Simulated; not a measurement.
C2FIn (SMILES [C]#[C][In+][F]) (charge +1, doublet)

The calculation's input:

```
crystal:
  periodic: [false, false, false]
  atoms:
    - {symbol: C, position_ang: [0.000000, 0.000000, -2.381158]}
    - {symbol: C, position_ang: [0.000000, 0.000000, -1.159342]}
    - {symbol: F, position_ang: [0.000000, 0.000000, 2.712790]}
    - {symbol: In, position_ang: [0.000000, 0.000000, 0.827710]}
basis:
  gaussian:
    orbitals: def2-TZVPD
total_charge: 1
magnetization:
  spin_polarized: true
  initial_magnetization: 1
hamiltonian:
  xc: pbe0
output: {forces: true, orbitals: {seedname: orbitals}}
```

Run with:

```sh
dft run input.yaml --threads 1 --pin off --max-ram 2610MiB --events-out events.jsonl --progress --plain --runs-dir runs
```

Geometry: B3LYP-D3(BJ)/def2-SVP; ⟨S²⟩ = 0.80, above the pure value of 0.75; core potentials replace the inner electrons of In.

Theory: isolated molecule in a Gaussian basis; Kohn-Sham density functional theory, functional PBE0.

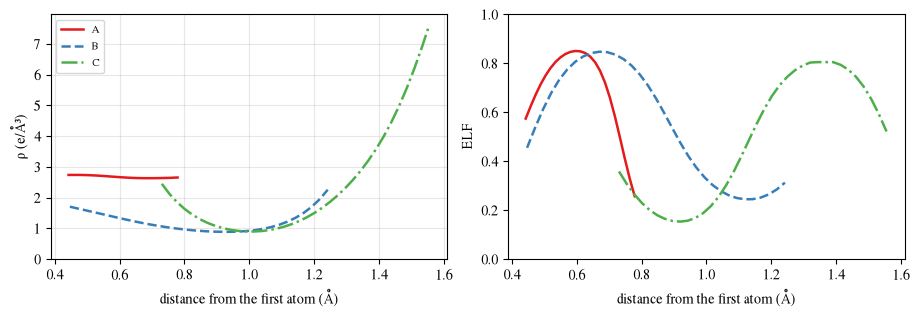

Figure 1. Electron density and electron localisation function along straight lines between neighbouring atoms. The curves leave out the atomic cores.

Which curve belongs to which contact (C–C, C–In and In–F)? The first atom named is at distance zero.

Answer. Curve A: C–C (1.22 Å): ρ at the midpoint is about 2.7 e/Å³; the ELF peaks at about 0.85 between the atoms; a short, multiple covalent bond. Curve B: C–In (1.99 Å): ρ is about 0.92 e/Å³ halfway; the ELF peaks at about 0.85 in the valence shell of C, 0.7 Å from its nucleus, and drops to about 0.25 between the two atoms. Curve C: In–F (1.89 Å): ρ at the midpoint is about 0.95 e/Å³; the ELF peaks at about 0.80 in the valence shell of F, 0.5 Å from its nucleus, and drops to about 0.15 between the two atoms.

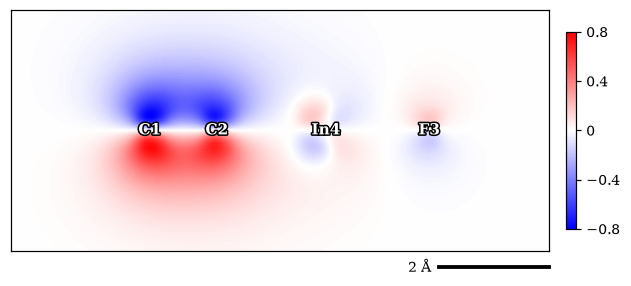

Figure 2. The HOMO (α) on a plane that holds the molecular axis (values in Å⁻³ᐟ²; the overall sign is arbitrary).

What is the character of this orbital?

Answer. By Hirshfeld shares it lies mainly on C1 (about 50 %) and C2 (about 45 %); it vanishes on the molecular axis (π type); π-bonding across C1–C2. It is one of a degenerate set, so its orientation is arbitrary. Its energy is −14.86 eV.

Run time: the run behind this (4 atoms in its input) needed 24 s on one thread of Intel Xeon at 2.5 GHz (Skylake/Cascade Lake). The host was shared with other jobs. The program was a development build.
